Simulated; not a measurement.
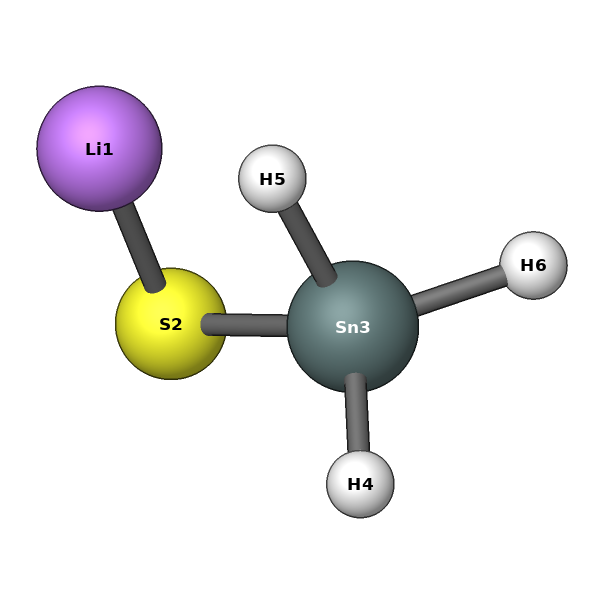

The questions are on Mulliken charges. The computed structure is the end point of a PBE0-D4/def2-TZVP optimisation. No frequency run is at hand to confirm it as a minimum. Properties computed with RKS PBE0-D4/def2-TZVP, core potentials on Sn.

List the Mulliken charges.

| atom | value (e) |
| --- | --- |
| Li1 | 0.69 |
| S2 | −0.75 |
| Sn3 | 0.37 |
| H4 | −0.06 |
| H5 | −0.19 |
| H6 | −0.06 |

Mulliken values depend strongly on the basis set and can even reverse the polarity of a bond.

The PBE0-D4/def2-TZVP run behind this (6 atoms in its input) needed 12 s of wall time on 2 threads of AMD EPYC 9R14. The host was shared, so the time is rough. The program was a development build.
